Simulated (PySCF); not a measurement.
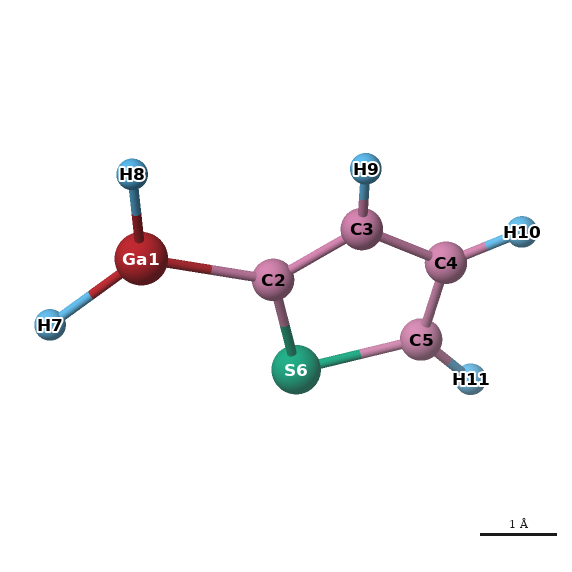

Atoms carry their numbers in the input. The geometry was computed by an optimisation with PBE0-D3(BJ)/def2-SVP. No frequency run is at hand to confirm it as a minimum.

What are the angles Ga1–C2–C3, Ga1–C2–S6, C2–Ga1–H7, C2–Ga1–H8, C2–C3–C4, C2–C3–H9, C3–C4–H10, C4–C3–H9, C4–C5–S6, C4–C5–H11, C5–C4–H10, S6–C5–H11?

```csv
angle,degrees
Ga1–C2–C3,127.7
Ga1–C2–S6,123.0
C2–Ga1–H7,119.7
C2–Ga1–H8,117.1
C2–C3–C4,113.9
C2–C3–H9,122.5
C3–C4–H10,124.5
C4–C3–H9,123.6
C4–C5–S6,111.4
C4–C5–H11,127.8
C5–C4–H10,123.4
S6–C5–H11,120.8
```

Run time: the PBE0-D3(BJ)/def2-SVP geometry optimisation behind this (11 atoms in its input) took 54 s (wall time) on one thread (processor not recorded).
